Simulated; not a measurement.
## TeWSe (2H monolayer (Janus)): the gap up the ladder of methods

Which level of theory is worth its cost for the gap of TeWSe (2H monolayer (Janus))?

Calculated with an electronic-structure code; density functionals, hybrids and G0W0, plane waves, PAW.

**1. Set-up**

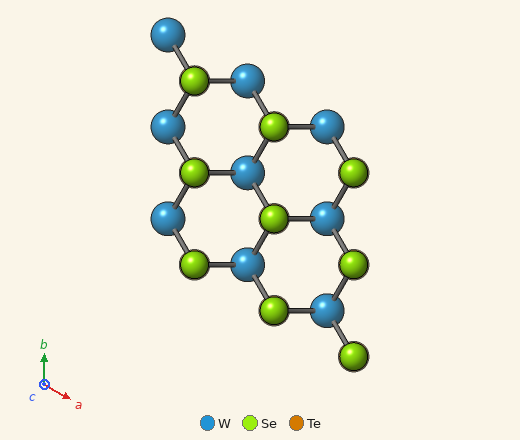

Start, viewed from above; tungsten blue, selenium green, tellurium orange. 3×3×1 cells are drawn.

The cell holds 3 atoms: 1 W, 1 Se and 1 Te. Cell: a = 3.381 Å, b = 3.381 Å, c = 30.200 Å, α = 90.0°, β = 90.0°, γ = 120.0°. Vacuum lies along c.

The structure was relaxed with PBEsol. The runs that relaxed it are not among those shown. Spin-orbit coupling is left out unless a step names it. The Coulomb interaction is cut off across the vacuum.

**2. PBEsol on the 6×6×1 mesh**

The cheap functional maps the bands first; the places of the edges decide which points the dearer methods must see.

This step: DFT, PBEsol, plane waves, PAW; PAW set soft_1.

Input file input.yaml:

```yaml
crystal:
  lattice:
    - [3.3814410947, 0.0, 0.0]
    - [-1.6907205473, 2.9284138894, 0.0]
    - [0.0, 0.0, 30.2]
  atoms:
    - { symbol: W, position: [0.3333333333, 0.6666666667, 0.5041438532] }
    - { symbol: Se, position: [0.6666666667, 0.3333333333, 0.5577226774] }
    - { symbol: Te, position: [0.6666666667, 0.3333333333, 0.4422773226] }
  periodic: [true, true, false]
kpoints:
  mp_grid: { grid: [6, 6, 1] }
  band_path:
    path:
      - [0, 0, 0]
      - [0.5, 0, 0]
      - [0.3333333333333, 0.3333333333333, 0]
      - [0, 0, 0]
    npoints: 10
hamiltonian:
  xc: pbesol
  pseudopotentials: { kind: paw, paw: { folder: soft_1 }, xc_functional: pbe }
scf:
  occupations: { method: fermi_dirac, width: 0.02 }
  n_extra_bands: 5
output:
  eigenvalues: true
  write_density: true
  write_potential: true
  elf: true
  volumetric_format: npy
```

Launch:

```bash
dft run input.yaml --threads 4 --pin off --max-ram 17510MiB --backend cpu --events-out ev --progress --plain --runs-dir out
```

Numbers of over 12 decimals in the logs are rounded to 6 here.

Log:

```text
scf.n_extra_bands = 5 over 23 filled bands (N_el = 46.0): the run solves 28 bands
Engine: dft, aarch64-unknown-linux-gnu
Pseudopotentials: kind: paw
Pseudopotential: W, paw, valence charge 14, recommended cutoff 420 eV (normal), soft_1/W.paw
Pseudopotential: Se, paw, valence charge 16, recommended cutoff 420 eV (normal), soft_1/Se.paw
Pseudopotential: Te, paw, valence charge 16, recommended cutoff 420 eV (normal), soft_1/Te.paw
Functional definition: PBEsol
  exchange = pbesol_x
  correlation = pbesol_c
Crystal: 3 atoms, lattice volume = 299.048 Å³
Basis set: ecut = 420 eV, 5885 PW (Γ)
Bands: 28, of which v1, the nominal top of the filled ones, is band 23 counted from 1 (22 counted from 0)
Symmetry: 6 space group operations
Space group: P3m1 (ITA 156), of the structure as read, at distance tolerance 6.7e-5 Å
k-points: 7 of 36 (time reversal used)
Non-local potential: W, projectors of the file, l = 0: 3, l = 1: 2, l = 2: 2, l = 3: 1
Non-local potential: Se, projectors of the file, l = 0: 2, l = 1: 2, l = 2: 3, l = 3: 1
Non-local potential: Te, projectors of the file, l = 0: 2, l = 1: 2, l = 2: 2, l = 3: 1
PAW form: soft (Blöchl's): semilocal exchange-correlation on the pseudo side does not see the compensation charge
PAW frozen core: W, regenerated for the run's functional, and the local potential with it (the file was generated under x = pbe(κ = 0.804, μ = 0.219515), c = pbe(β = 0.066725))
PAW frozen core: Se, regenerated for the run's functional, and the local potential with it (the file was generated under x = pbe(κ = 0.804, μ = 0.219515), c = pbe(β = 0.066725))
PAW frozen core: Te, regenerated for the run's functional, and the local potential with it (the file was generated under x = pbe(κ = 0.804, μ = 0.219515), c = pbe(β = 0.066725))
PAW one-centre angular grid: W, 590 points (default); XC on 64 Gauss nodes
PAW one-centre angular grid: Se, 590 points (default); XC on 64 Gauss nodes
PAW one-centre angular grid: Te, 590 points (default); XC on 64 Gauss nodes
Initial density: superposition of atomic densities (neutral atoms: chi_scale 0, normalization atom)
Initial wavefunctions: pseudopotential atomic-orbital guess
Functional: x = pbesol(κ = 0.804, μ = 0.123457), c = pbesol(β = 0.046)
SCF iter   1: F=—  HF=-22584.721920 eV  |F-HF|=—  |Δ(HF+E_count)|=         —  Δρ=1.50e-2  dr2=2.52e0  ethr=3.10e-3  ⟨swp⟩=17.3  Hψ=1564  notcnv=0
preconditioner: auto → Resta (q_TF=auto, 1.997 Å⁻¹)  ε∞=2.2  [insulator: Δε(μ)=1.303 eV  Ē_g=8.445 eV  σ=0.020 eV  W_gap=1.00  n_scr=18 (ndim 8)  ℏωp=9.1 eV  f_vac=0.748  D(μ)=0.00/eV (n_scr^D=0)  ε∞_Penn≈2.2  vacuum switching on, ρ_ref=5.2e-3 e/Å³]
SCF iter   2: F=—  HF=-22584.678061 eV  |F-HF|=—  |Δ(HF+E_count)|=   4.39e-2  Δρ=1.37e-2  dr2=4.18e0  ethr=3.10e-3  ⟨swp⟩=4.9  Hψ=409  notcnv=0  defer=7
SCF iter   3: F=—  HF=-22584.333384 eV  |F-HF|=—  |Δ(HF+E_count)|=   3.45e-1  Δρ=6.81e-3  dr2=4.92e-1  ethr=3.10e-3  ⟨swp⟩=4.3  Hψ=400  notcnv=0  defer=7
SCF iter   4: F=—  HF=-22584.287385 eV  |F-HF|=—  |Δ(HF+E_count)|=   4.60e-2  Δρ=3.44e-3  dr2=1.09e-1  ethr=1.07e-3  ⟨swp⟩=3.6  Hψ=342  notcnv=0  defer=7
SCF iter   5: F=—  HF=-22584.274405 eV  |F-HF|=—  |Δ(HF+E_count)|=   1.30e-2  Δρ=1.40e-3  dr2=4.76e-3  ethr=2.37e-4  ⟨swp⟩=3.1  Hψ=337  notcnv=0  defer=7
SCF iter   6: F=—  HF=-22584.274514 eV  |F-HF|=—  |Δ(HF+E_count)|=   1.09e-4  Δρ=4.37e-4  dr2=1.00e-3  ethr=1.03e-5  ⟨swp⟩=3.6  Hψ=471  notcnv=0  defer=7
SCF iter   7: F=—  HF=-22584.274510 eV  |F-HF|=—  |Δ(HF+E_count)|=   3.99e-6  Δρ=1.40e-4  dr2=5.27e-5  ethr=2.17e-6  ⟨swp⟩=2.9  Hψ=305  notcnv=0  defer=7
SCF iter   8: F=—  HF=-22584.274530 eV  |F-HF|=—  |Δ(HF+E_count)|=   2.01e-5  Δρ=3.82e-5  dr2=4.97e-6  ethr=1.15e-7  ⟨swp⟩=3.4  Hψ=330  notcnv=0  defer=7
SCF iter   9: F=—  HF=-22584.274535 eV  |F-HF|=—  |Δ(HF+E_count)|=   5.27e-6  Δρ=8.37e-6  dr2=4.46e-7  ethr=1.08e-8  ⟨swp⟩=3.7  Hψ=426  notcnv=0  defer=7
SCF iter  10: F=-22584.274535 eV  HF=-22584.274535 eV  |F-HF|=2.70e-8  |Δ(HF+E_count)|=   1.74e-7  Δρ=3.05e-6  dr2=3.35e-8  ethr=2.17e-10  ⟨swp⟩=17.1  Hψ=915  notcnv=0
SCF 1 converged in 10 iterations: F = -22584.274535 eV  dr2 = 3.35e-8
[...]
NSCF: frozen V_eff on 31 k-points
WARN: The output density's exchange-correlation potential varies sharply where the density is thin. Do not read a vacuum level from v_tot or v_xc, or from such a field of the output density. On a cell that repeats whose density bears no net charge and no dipole along the vacuum's axis use v_es (v_loc + v_h of the components); under efield.dipole_correction with no amplitude use v_es + v_field, which holds any externa [...]
SCF converged after 10 iterations
Free energy (F): -22584.274535 eV
Harris-Foulkes:  -22584.274535 eV  (|F-HF|=2.70e-8)
Internal energy: -22584.274535 eV  (E = F + TS)
E sigma→0 (E₀):  -22584.274535 eV
Fermi energy:    -4.252568 eV
--- Per-component energies (eV) ---
  E_band       = -1533.241468
  E_kinetic    = 707.612891
  E_local      = -116435.121532  (includes V_loc(G=0)·N_el)
  E_nonlocal   = -305.801779
  E_hartree    = 57837.931300
  E_xc         = -472.538094
  E_vxc        = -424.134284  (∫ρ·V_xc dr)
  E_paw        = -15132.236845  (= ΣΔE_a)
  E_vpaw       = -751.635479  (= ΣTr[D̂ρ^β])
  E_aug_tail   = -0.000125  (compensation charges beyond the density's cutoff)
  E_ewald      = 51214.274528
  E_core_change = 1.605121  (= ΣΔE_core)
  E_smearing   = -0.000000  (= −TS)
  E_closure    = -0.000000  (closes the sum)
  Σ components = -22584.274535   (vs F -22584.274535, Δ=0.00e0)
--- Band table (eV; the first three rows and the last of 7) ---
  k-point 0: bands = [... 19 lower, -7.1727, -5.7776, -5.7776, -5.2554, -1.9872 (-1.9872°), -1.9872 (-1.9872°), -1.1517, -1.1517, ... 1 higher]
  k-point 1: bands = [... 19 lower, -7.0195, -6.2426, -6.1143, -5.4014, -2.8090, -2.3693, -2.1147, -1.1818, ... 1 higher]
  k-point 2: bands = [... 19 lower, -7.4383, -6.8680, -6.0840, -5.7570, -3.1600, -2.7177, -1.7598, -0.7446, ... 1 higher]
  k-point 6: bands = [... 19 lower, -8.4134, -8.2951, -7.0500, -4.9940, -3.4973, -2.5599, -1.6140, -0.2086, ... 1 higher]
  ° read free of the cell's end (the report's vacuum.weakly_bound_levels)
```

Run time: 5.3 s. Hardware: 4 threads of Arm Neoverse V1, shared host; peak memory 0.59 GiB.

In the SCF lines HF is the Harris–Foulkes energy and dr2 the Hartree energy of the density residual, in eV; the loop may stop once dr2 is under the threshold and the program's other checks hold. Hψ counts applications of the Hamiltonian.

This step gave:

```
filled bands                    : 23
gap                             : 1.496 eV
valence top at                  : K
conduction bottom at            : k = (0.200, 0.200, 0.000)
least direct gap                : 1.497 eV
cell height                     : 30.20 Å
thickness between outer atoms   : 3.486 Å
ionisation potential (top face) : 5.329 eV
electron affinity (top face)    : 3.832 eV
```

The gap is indirect, with the least direct gap 0.000 eV higher.

**3. PBEsol+SOC on the 9×9×1 mesh**

Spin-orbit coupling can split or shift the edges; a non-collinear run measures by how much.

This step: DFT, PBEsol with spin-orbit coupling, plane waves, PAW; PAW set soft_1.

Edit input.yaml of step 2 so:

```diff
@@ -11,3 +11,3 @@
 kpoints:
-  mp_grid: { grid: [6, 6, 1] }
+  mp_grid: { grid: [9, 9, 1] }
   band_path:
@@ -21,11 +21,10 @@
   xc: pbesol
-  pseudopotentials: { kind: paw, paw: { folder: soft_1 }, xc_functional: pbe }
+  pseudopotentials: { kind: paw_fr, paw: { folder: soft_1 }, xc_functional: pbe }
 scf:
-  occupations: { method: fermi_dirac, width: 0.02 }
-  n_extra_bands: 5
+  occupations: { method: fixed }
+  n_extra_bands: 10
+magnetization:
+  noncollinear: true
+  spin_orbit: true
 output:
   eigenvalues: true
-  write_density: true
-  write_potential: true
-  elf: true
-  volumetric_format: npy
```

Log:

```text
[...]
non-collinear run that drives no moment, with spin-orbit: no starting moment large enough to seed its density (crystal.atoms[].spin), no starting occupations that ask for one, no magnetisation constraint and no magnetic field, so the semilocal B_xc is pinned to zero
Crystal: 3 atoms, lattice volume = 299.048 Å³
Basis set: ecut = 420 eV, 5885 PW (Γ)
Bands: 56, of which v1, the nominal top of the filled ones, is band 46 counted from 1 (45 counted from 0)
Symmetry: 6 space group operations + 6 with time reversal
[...]
k-points: 12 of 81 (time reversal used)
Projection manifold: j_resolved (fully-relativistic pseudo-atomic orbitals)
[...]
Absolute magnetization: 0.0000 μB (∫|m|)
  site 0: m = (+0.0000, +0.0000, +0.0000) μB, |m| = 0.0000 μB  (R = 1.05 Å)
  site 1: m = (+0.0000, +0.0000, +0.0000) μB, |m| = 0.0000 μB  (R = 1.05 Å)
  site 2: m = (+0.0000, +0.0000, +0.0000) μB, |m| = 0.0000 μB  (R = 1.11 Å)
Free energy (F): -22611.212881 eV
[...]
Internal energy: -22611.212881 eV  (E = F + TS)
E sigma→0 (E₀):  -22611.212881 eV
Fermi energy:    -4.749293 eV
[...]
--- Band table (eV; the first three rows and the last of 12) ---
  k-point 0: bands = [... 42 lower, -5.5980, -5.5980, -5.1480, -5.1480, -2.1106 (-2.1105°), -2.1106 (-2.1105°), -1.8644 (-1.8644°), -1.8644 (-1.8644°), ... 6 higher]
  k-point 1: bands = [... 42 lower, -5.8144, -5.8054, -5.2726, -5.1390, -2.4857, -2.3570, -2.1627, -2.0958 (-2.0958°), ... 6 higher]
  k-point 2: bands = [... 42 lower, -6.0979, -5.9851, -5.6275, -5.5509, -3.1938, -3.0679, -2.4673, -2.3823, ... 6 higher]
  k-point 11: bands = [... 42 lower, -7.1025, -7.0268, -5.1927, -4.7493, -3.5380, -3.4897, -2.5226, -2.5122, ... 6 higher]
  ° read free of the cell's end (the report's vacuum.weakly_bound_levels)
[key lines of the parts left out:]
SCF converged after 10 iterations
Magnetization: |M| = 0.0000 μB,  M = (+0.0000, +0.0000, +0.0000) μB
```

Run time: 43 s. Hardware: 4 threads; peak memory 1.6 GiB; 2.7 min of CPU time.

This step gave:

| Quantity | Value |
| --- | --- |
| filled bands | 46 |
| gap | 1.163 eV |
| valence top at | K |
| conduction bottom at | k = (0.200, 0.200, 0.000) |
| least direct gap | 1.211 eV |
| cell height | 30.20 Å |
| thickness between outer atoms | 3.486 Å |
| ionisation potential (top face) | 5.089 eV |
| electron affinity (top face) | 3.926 eV |

The gap stands −0.33 eV against PBEsol.

**4. r2SCAN on the 9×9×1 mesh**

r2SCAN sits between gradient functionals and hybrids in what it does to gaps, at little more than semilocal cost.

This step: DFT, r2SCAN, plane waves, PAW; PAW set soft_1.

input.yaml, the sections that differ from step 3:

```yaml
kpoints:
  mp_grid: { grid: [9, 9, 1] }
  band_path:
    path:
      - [0.0, 0.0, 0.0]
      - [0.5, 0.0, 0.0]
      - [0.3333333333, 0.3333333333, 0.0]
      - [0.2, 0.2, 0.0]
    npoints: 1
hamiltonian:
  xc: r2scan
  pseudopotentials: { kind: paw, paw: { folder: soft_1 } }
scf:
  occupations: { method: fixed }
  n_extra_bands: 5
# crystal, output: as in step 3
# magnetization: removed
```

Log:

```text
[...]
Crystal: 3 atoms, lattice volume = 299.048 Å³
Basis set: ecut = 500 eV, 7611 PW (Γ), exchange–correlation on 100×100×900 points (64 copies of the dense FFT grid, shifted against one another)
Bands: 28, of which v1, the nominal top of the filled ones, is band 23 counted from 1 (22 counted from 0)
Symmetry: 6 space group operations
[...]
k-points: 12 of 81 (time reversal used)
[...]
k-point 1: bands = [... 19 lower, -7.3171, -6.2066, -6.1654, -5.3831, -2.3490, -1.9529 (-1.9529°), -1.9329 (-1.9329°), -1.2009, ... 1 higher]
  k-point 2: bands = [... 19 lower, -7.3325, -6.7292, -6.2948, -5.7726, -3.0817, -2.3513, -2.1549, -0.9426, ... 1 higher]
  k-point 11: bands = [... 19 lower, -8.7209, -8.5822, -7.3279, -5.0866, -3.4729, -2.4865, -1.5397, 0.1062, ... 1 higher]
  ° read free of the cell's end (the report's vacuum.weakly_bound_levels)
[key lines of the parts left out:]
SCF converged after 10 iterations
Free energy (F): -22872.168855 eV
Fermi energy:    -5.086630 eV
```

It took 9.9 s on 4 threads; peak memory 1.1 GiB; 37 s of CPU time.

Numbers from this step:

```yaml
gap: 1.614 eV
valence_top_at: K
conduction_bottom_at: K
least_direct_gap: 1.614 eV
ionisation_potential_top_face: 5.472 eV
electron_affinity_top_face: 3.858 eV
```

The gap stands +0.12 eV against PBEsol, and the conduction bottom moves to (0.333, 0.333, 0.000).

**5. HSE06 on the 6×6×1 mesh**

HSE06 mixes in a quarter of exact exchange at short range. Exchange couples all pairs of k points, which makes a full band path dear, so levels are read on the mesh and at chosen points.

This step: DFT, HSE06, plane waves, PAW; PAW set soft_1.

Edit input.yaml of step 4 so:

```diff
@@ -11,3 +11,3 @@
 kpoints:
-  mp_grid: { grid: [9, 9, 1] }
+  mp_grid: { grid: [6, 6, 1] }
   band_path:
@@ -20,3 +20,3 @@
 hamiltonian:
-  xc: r2scan
+  xc: hse06
   pseudopotentials: { kind: paw, paw: { folder: soft_1 } }
@@ -25,3 +25,8 @@
   n_extra_bands: 5
+  convergence: { dr2_threshold: 1.0e-10 }
 output:
   eigenvalues: true
+  write_density: true
+  write_potential: true
+  elf: true
+  volumetric_format: npy
```

Log:

```text
[...]
davidson cushion auto → on  (no smearing: the cushion is to keep the highest requested band from converging to the state above it; pin scf.eigensolver.cushion to override)
Crystal: 3 atoms, lattice volume = 299.048 Å³
Basis set: ecut = 420 eV, 5885 PW (Γ)
Bands: 28, of which v1, the nominal top of the filled ones, is band 23 counted from 1 (22 counted from 0)
Symmetry: 6 space group operations
[...]
k-points: 7 of 36 (time reversal used)
[...]
k-point 0: bands = [... 19 lower, -7.8190, -6.1988, -6.1988, -5.5903, -1.6493, -1.6493, -0.9099, -0.7819, ... 1 higher]
  k-point 1: bands = [... 19 lower, -7.6337, -6.7442, -6.5882, -5.7829, -2.5423, -2.0186, -1.8144, -0.7760, ... 1 higher]
  k-point 2: bands = [... 19 lower, -8.0848, -7.4613, -6.5415, -6.2254, -2.9127, -2.4485, -1.3601, -0.2672, ... 1 higher]
  k-point 6: bands = [... 19 lower, -9.1923, -9.0314, -7.6902, -5.2642, -3.2999, -2.2555, -1.2037, 0.2886, ... 1 higher]
  the weakly bound empty levels are not read free of the cell's end (exact_exchange)
[key lines of the parts left out:]
Free energy (F): -22842.731391 eV
Fermi energy:    -5.264229 eV
```

Elapsed: 80 s, on 4 threads; peak memory 4.4 GiB.

This step gave:

- gap: 1.959 eV
- valence top at: K
- conduction bottom at: k = (0.200, 0.200, 0.000)
- least direct gap: 1.964 eV
- ionisation potential (top face): 5.647 eV
- electron affinity (top face): 3.688 eV

The gap stands +0.46 eV against PBEsol.

**6. PBE0 on the 6×6×1 mesh**

PBE0 keeps its quarter of exact exchange at all distances, which suits crystals with ε∞ near 4 best.

This step: DFT, PBE0, plane waves, PAW; PAW set soft_1.

Edit input.yaml of step 5 so:

```diff
@@ -20,3 +20,3 @@
 hamiltonian:
-  xc: hse06
+  xc: pbe0
   pseudopotentials: { kind: paw, paw: { folder: soft_1 } }
@@ -25,8 +25,3 @@
   n_extra_bands: 5
-  convergence: { dr2_threshold: 1.0e-10 }
 output:
   eigenvalues: true
-  write_density: true
-  write_potential: true
-  elf: true
-  volumetric_format: npy
```

Log:

```text
[...]
Crystal: 3 atoms, lattice volume = 299.048 Å³
Basis set: ecut = 420 eV, 5885 PW (Γ)
Bands: 28, of which v1, the nominal top of the filled ones, is band 23 counted from 1 (22 counted from 0)
Symmetry: 6 space group operations
[...]
k-points: 7 of 36 (time reversal used)
[...]
k-point 0: bands = [... 19 lower, -8.2036, -6.5450, -6.5450, -5.9450, -1.2927, -1.2927, -0.6708, -0.4065, ... 1 higher]
  k-point 1: bands = [... 19 lower, -8.0098, -7.0988, -6.9480, -6.1367, -2.1937, -1.6694, -1.4540, -0.4025, ... 1 higher]
  k-point 2: bands = [... 19 lower, -8.4619, -7.8347, -6.9140, -6.5773, -2.5567, -2.0975, -0.9955, 0.1144, ... 1 higher]
  k-point 6: bands = [... 19 lower, -9.5849, -9.4208, -8.0644, -5.5943, -2.9759, -1.9022, -0.8201, 0.6575, ... 1 higher]
  the weakly bound empty levels are not read free of the cell's end (exact_exchange)
[key lines of the parts left out:]
Free energy (F): -22839.342129 eV
Fermi energy:    -5.594296 eV
```

Run time: 78 s. Hardware: 4 threads; peak memory 4.4 GiB; 4.9 min of CPU time.

Numbers from this step:

```
gap                             : 2.618 eV
valence top at                  : K
conduction bottom at            : K
least direct gap                : 2.618 eV
ionisation potential (top face) : 5.981 eV
electron affinity (top face)    : 3.362 eV
```

The gap stands +1.12 eV against PBEsol, and the conduction bottom moves to (0.333, 0.333, 0.000).

(Part 1 of 2 ends here.)

[Paths, hosts, dates, memory and timing lines, banners, echoed tables and standing remarks are left out of the program output.]

[Logs are printed without paths, hosts, clocks, repeated set-up lines and the standing remarks that a program may print on its own settings, such as how far it seeks lower states.]

[Runs of the session that timed out or met a known fault of the program may be left out.]

[Cells called generated may have been cut or substituted from an entry of the Crystallography Open Database or the Materials Project.]

[Hosts, paths, dates, database ids (printed as entryN), source tags and the programs' standing remarks are cut or masked in the printed files.]
